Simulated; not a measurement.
A series of calculations on CH₅BCl₂O

### Relaxation

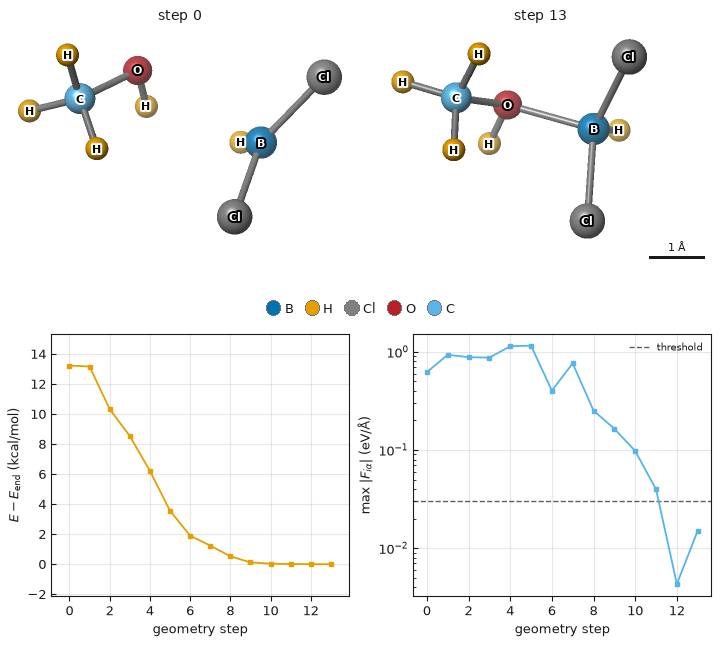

First and last geometry of a relaxation of CH5BCl2O, with the history of the run. A ball-and-stick model, seen from a free direction.

The run was meant to prepare an end point of a later path (reaction) calculation, from a guessed geometry; whether the relaxed structure still is that end point isn't judged here.

Level of theory: RKS PBE-D4/6-31G*. Set-up: no spin polarisation; force threshold 0.03 eV/Å; at most 50 steps.

**Did the run converge, and what did it change?**

It converged. A Cl atom moves most after the best rigid fit: 1.18 Å. Largest moves by element: Cl 1.18 Å, H 0.94 Å, O 0.70 Å, B 0.56 Å, C 0.30 Å. Among the contacts that change: B–O 2.601 → 1.658 Å, B–Cl 1.766 → 1.849 Å, B–Cl 1.749 → 1.822 Å, C–O 1.434 → 1.471 Å. New bonds form, among them: B–O (2.60 → 1.66 Å). Bond angles that change, for instance: Cl–B–Cl 121.1° → 115.3°, H–B–Cl 118.4° → 112.9°, O–C–H 112.2° → 107.3°. After 13 geometry steps the energy has fallen by 13.2 kcal/mol. The largest force component goes from 0.62 to 0.015 eV/Å. The run took 14 s on 2 threads of Intel(R) Xeon(R) 6975P-C (Granite Rapids), with other jobs on the host, peak memory 0.17 GiB.

### Relaxation

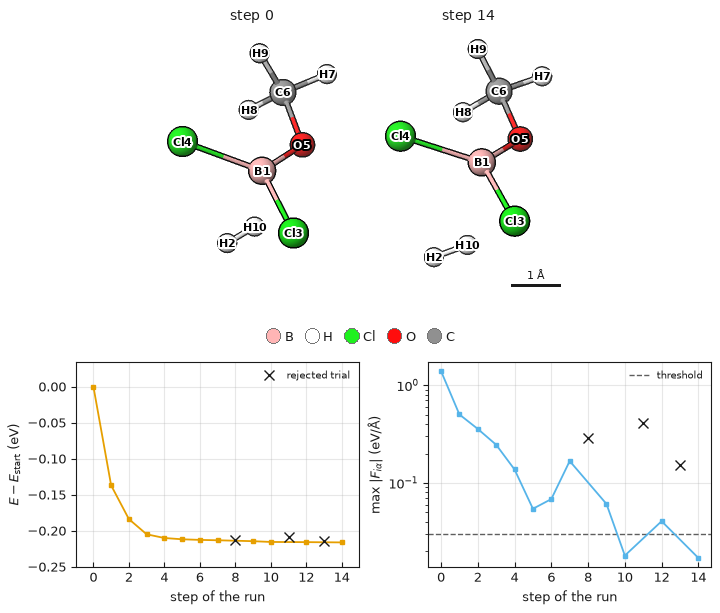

First and last geometry of a relaxation of CH5BCl2O, with the history of the run. Style: ball-and-stick. Shown from a free direction.

The run was meant to prepare an end point of a later path (reaction) calculation, from a guessed geometry; whether the relaxed structure still is that end point isn't judged here.

Method: RKS PBE-D4/6-31G* in the program. (no spin polarisation; force threshold 0.03 eV/Å; at most 50 steps)

**Did the run converge, and what did it change?**

It converged. After 11 accepted moves (14 points after the start) the energy has fallen by 0.216 eV. Largest force component: 1.4 eV/Å at the start, 0.017 eV/Å at the end. The line search rejected the trial steps at points 8, 11, 13 of the run, counted from 0. The forces were under the threshold at step 10 (counted from 0), but the run went on from there. H2 moves most after the best rigid fit: 0.78 Å. By element the largest moves are H 0.78 Å, Cl 0.37 Å, B 0.27 Å, O 0.21 Å, C 0.08 Å. Near-neighbour distances that change, for instance: H2–H10 0.713 → 0.752 Å, B1–O5 1.376 → 1.348 Å.

Limits of the set-up: the start holds two separate molecules, 2.2 Å apart at their closest, whose relative position is a soft coordinate.

### Path

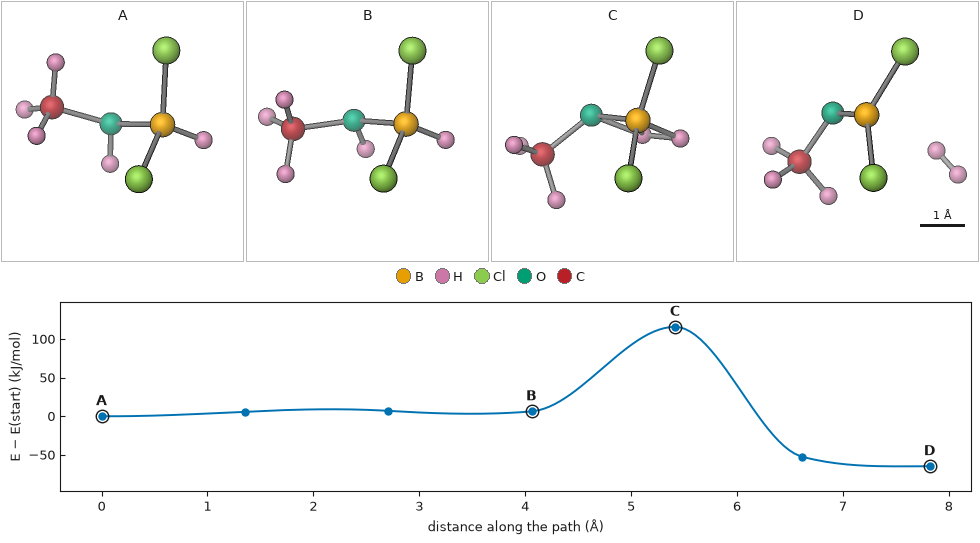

A nudged-elastic-band calculation for CH$_{5}$BCl$_{2}$O. Images are numbered from 0 (start) to 6 (end). Frames A to D are images 0, 3, 4, 6. Style: ball-and-stick. Shown at a tilt.

Theory: RKS PBE-D4/6-31G*. Set-up: 5 movable images; climbing image; force threshold 0.05 eV/Å; iteration limit 60; starting path through a guess of the saddle point.

### Describe the mechanism and the energy profile.

The highest point, image 4, lies 115.7 kJ/mol above the start and 180.5 kJ/mol above the end; the end is at −64.8 kJ/mol relative to the start. Breaking: B–H (1.20 → 3.42 Å), H–O (0.98 → 2.87 Å). Forming: H–H (2.38 → 0.75 Å). The band converged in 22 iterations. The largest component of the band force went from 5.8 to 0.047 eV/Å. The climbing image converged on the top of the path. Its vibrational analysis gives one imaginary mode (1297i cm⁻¹), as a transition state must have.
